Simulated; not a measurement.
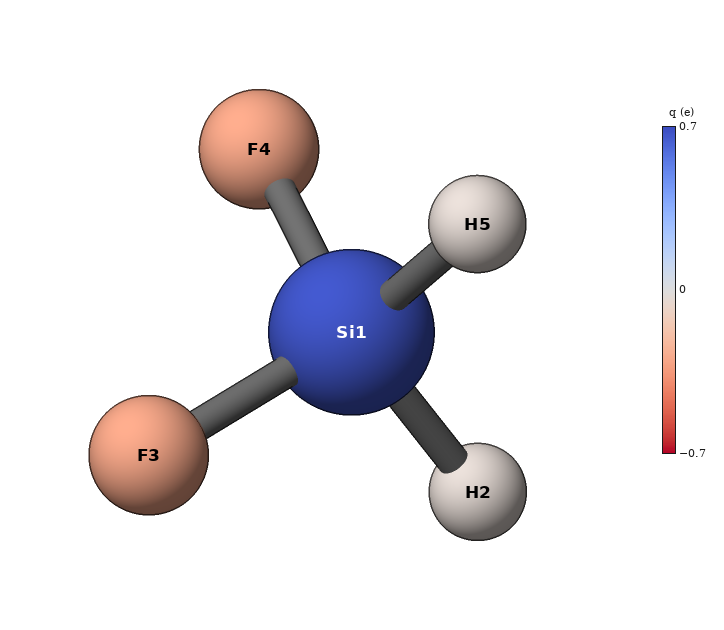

Atoms are coloured by their Mulliken charges. The computed structure is the end point of a PBE0-D4/def2-TZVP optimisation. Method: RKS PBE0-D4/def2-TZVP.

Give the Mulliken charges atom by atom.

| atom | value (e) |
| --- | --- |
| Si1 | 0.66 |
| H2 | −0.03 |
| F3 | −0.30 |
| F4 | −0.30 |
| H5 | −0.03 |

Mulliken values depend strongly on the basis set and can even reverse the polarity of a bond.

The PBE0-D4/def2-TZVP relaxation behind this (5 atoms in its input) took 2.9 s of wall time on 4 threads of Arm Neoverse V2. The host was shared, so the time is rough. The program was a development build.
